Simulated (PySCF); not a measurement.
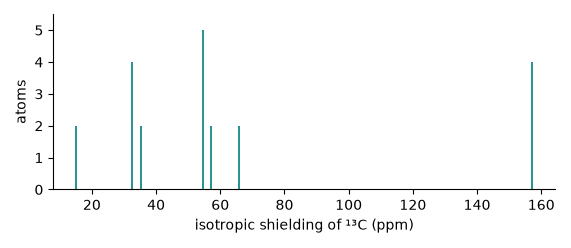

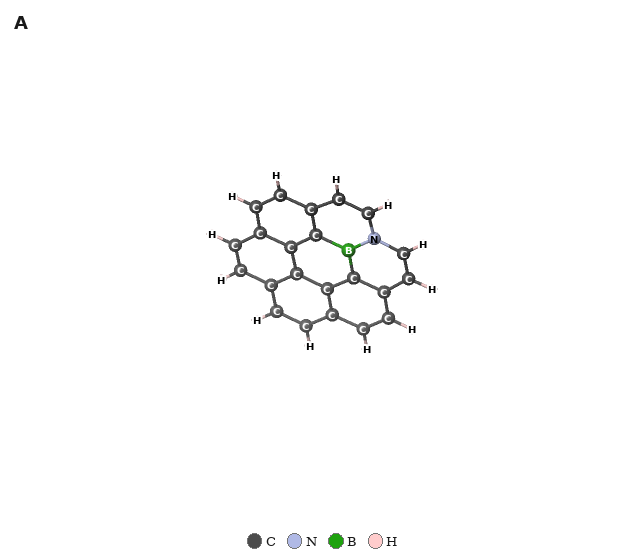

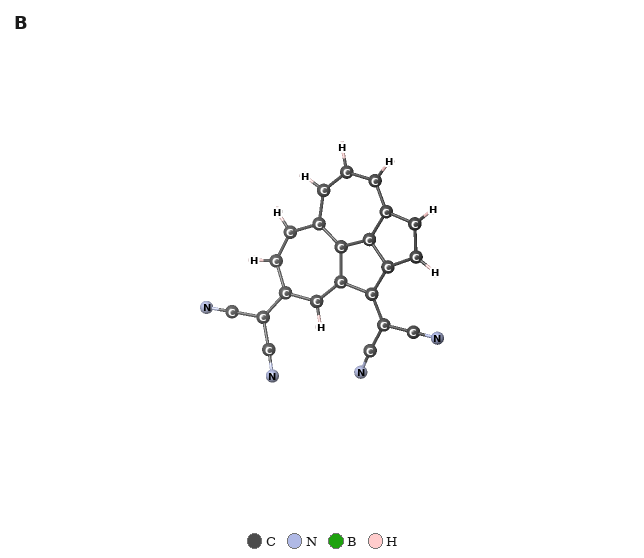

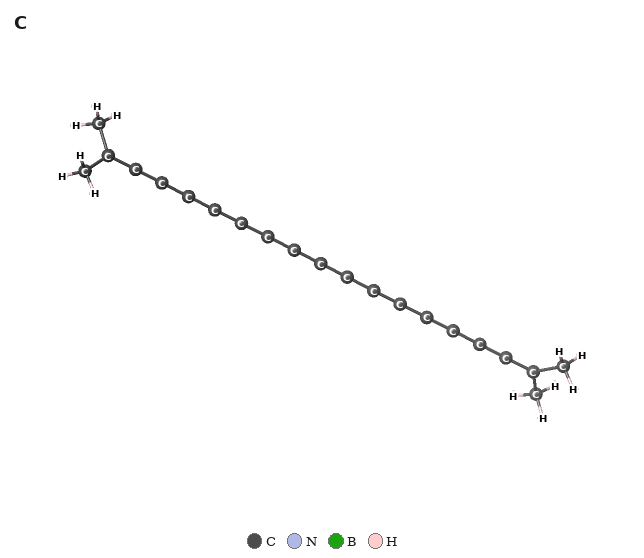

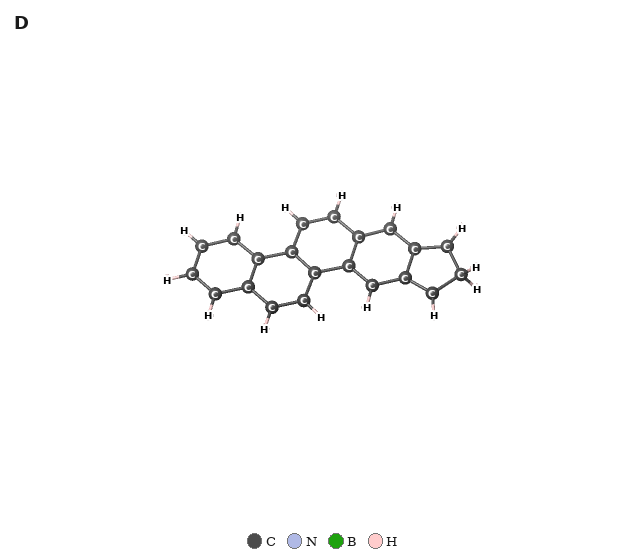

The sticks are computed shieldings of one of the molecules, for one fixed geometry (GFN2-xTB) with near-equal lines merged to their mean. Low shielding means a high chemical shift. Method: GIAO KT3/pcSseg-1 NMR shielding, non-relativistic, gas phase (PySCF 2.14.0).

### Match the spectrum to a structure.

C, `CC(C)=C=C=C=C=C=C=C=C=C=C=C=C=C=C=C=C(C)C`. Its 21 C atoms give lines at 15.0 (2 atoms), 32.6 (4 atoms), 35.4 (2 atoms), 54.5 (5 atoms), 57.1 (2 atoms), 65.9 (2 atoms), 157.2 (4 atoms) ppm.

The geometry is semi-empirical. Around B such bond lengths and angles can be off by a tenth of an ångström or more and by several degrees, and values that hang on the shape move with them.

Cost: 4 timed runs behind this (KT3/pcSseg-1 NMR shielding; inputs of 33 to 36 atoms) took 30 s to 1.7 min of wall time each, on 1 to 2 threads of various Arm Neoverse and Intel Xeon processors. The hosts were shared with other jobs.
